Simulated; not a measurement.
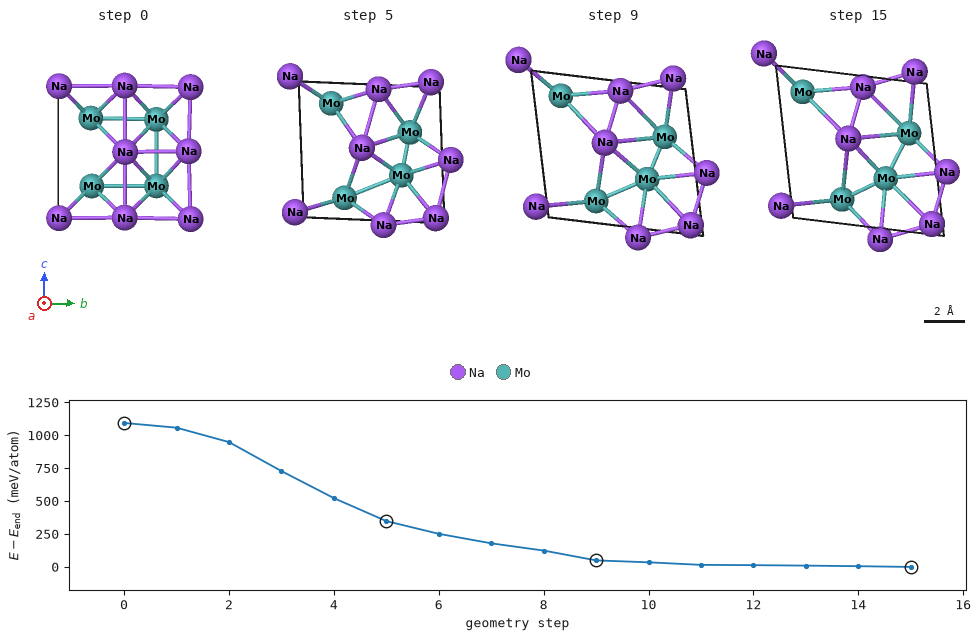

Frames of a relaxation of solid NaMo (built on the caesium chloride type) (coarse preliminary run), marked on the history of the run. Style: ball-and-stick. Shown: the cell of the calculation, reduced to other axes, along the a axis. Lengths and directions refer to the drawn axes.

Theory: DFT PBE, scalar-relativistic, plane waves, PAW. Settings: plane-wave cutoff 420 eV; k-point mesh 8 × 4 × 4; occupations gaussian; smearing width 0.1 eV; no spin polarisation; cell and atoms relaxed; force threshold 0.015 eV/Å; at most 120 steps.

Question: What happens along the run?

Answer: The run was cut off at its time limit before the relaxation converged, so the last structure is only a point on the way. The atom that moves furthest relative to the cell is a Mo atom (1.25 Å along [−3 1 −1]). By element the largest moves are Mo 1.25 Å, Na 0.99 Å. The volume changes by +4.6 %, with a 3.278 → 2.629 Å (−19.8 %), b 6.611 → 7.638 Å (+15.5 %), c 6.636 → 7.707 Å (+16.1 %), α 90.4° → 103.4°, β 90.4° → 90.8°, γ 90.7° → 91.2°. Among the contacts that change: Mo–Mo 3.289 → 5.750 Å, Mo–Mo 3.361 → 5.808 Å, Mo–Mo 3.299 → 5.738 Å, Na–Na 3.225 → 5.285 Å. Near contacts open, among them: Na–Na (3.19 → 5.24 Å), Na–Na (3.22 → 5.28 Å), Na–Na (3.30 → 5.28 Å), Na–Na (3.30 → 5.32 Å). The space group stays P1 (No. 1). After 15 geometry steps the energy has fallen by 1094 meV per atom. Largest force component: 0.84 eV/Å at the start, 0.21 eV/Å at the end. Pressure: 1.91 GPa at the start and 0.03 GPa at the end. Cost: 17 min on 1 thread of Arm Neoverse V1, with other jobs on the host, peak memory 0.62 GiB. From step 0 to 5: a Mo atom moves most (0.73 Å), volume +2.8 %, energy −746 meV per atom. From step 5 to 9: Mo atoms move most (0.39 Å), volume +3.7 %, energy −299 meV per atom. From step 9 to 15: a Mo atom moves most (0.44 Å), volume −1.8 %, energy −49.8 meV per atom.

| step | E − E(0), meV/atom | largest force component, eV/Å | pressure, GPa | volume, Å³/atom |
| --- | --- | --- | --- | --- |
| 0 | 0.00 | 0.8372 | 1.91 | 17.973 |
| 1 | -36.04 | 0.8516 | 0.43 | 18.315 |
| 2 | -145.55 | 1.9946 | 0.22 | 18.414 |
| 3 | -365.84 | 2.3184 | 1.85 | 18.227 |
| 4 | -571.42 | 2.4512 | 6.52 | 18.182 |
| 5 | -745.92 | 0.8779 | 6.79 | 18.469 |
| 6 | -842.66 | 0.7711 | 5.60 | 19.083 |
| 7 | -914.92 | 0.8530 | 5.07 | 19.027 |
| 8 | -970.00 | 0.6218 | -0.59 | 19.657 |
| 9 | -1044.62 | 0.6201 | -0.17 | 19.161 |
| 10 | -1059.32 | 0.4953 | 0.78 | 18.775 |
| 11 | -1078.71 | 0.2693 | -0.90 | 19.050 |
| 12 | -1080.82 | 0.2191 | 0.30 | 18.877 |
| 13 | -1084.39 | 0.1329 | -0.18 | 18.902 |
| 14 | -1088.75 | 0.1745 | 0.85 | 18.690 |
| 15 | -1094.37 | 0.2089 | 0.03 | 18.808 |
